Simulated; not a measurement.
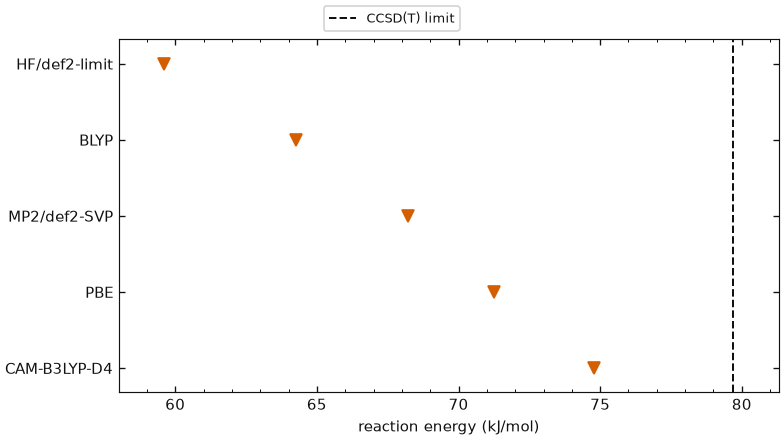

Electronic reaction energy of C₂H₈ClNOSi (CC[Si](N)(O)Cl) + NH₃ (N) → C₂H₇N (CCN) + SiNH₄OCl (N[SiH](O)Cl) (SMILES in brackets) at several levels (functionals in def2-TZVPP unless a basis is named), isolated molecules at PBE0-D4 triple-zeta geometries, minima by their frequencies, no zero-point or thermal terms. The line is frozen-core CCSD(T) at the basis limit (MP2 extrapolated from triple and quadruple zeta, plus CCSD(T) less MP2 in a smaller set). No dispersion term is added to BLYP and PBE. The distance of MP2/def2-SVP to the limit includes basis error.

Q: What range do the values span, the line included?

A: From 59.6 kJ/mol (HF/def2-limit) to 79.7 kJ/mol (CCSD(T) limit).

Q: What do zero-point energy and temperature add?

A: Zero-point change 2.8 kJ/mol; at 298.15 K and 1 bar the CCSD(T) limit plus thermal terms gives an enthalpy of reaction of 77.9 and a free energy of 74.9 kJ/mol (harmonic PBE0-D4 modes, ideal gas).

Known limits of this run: one conformer of each flexible molecule.
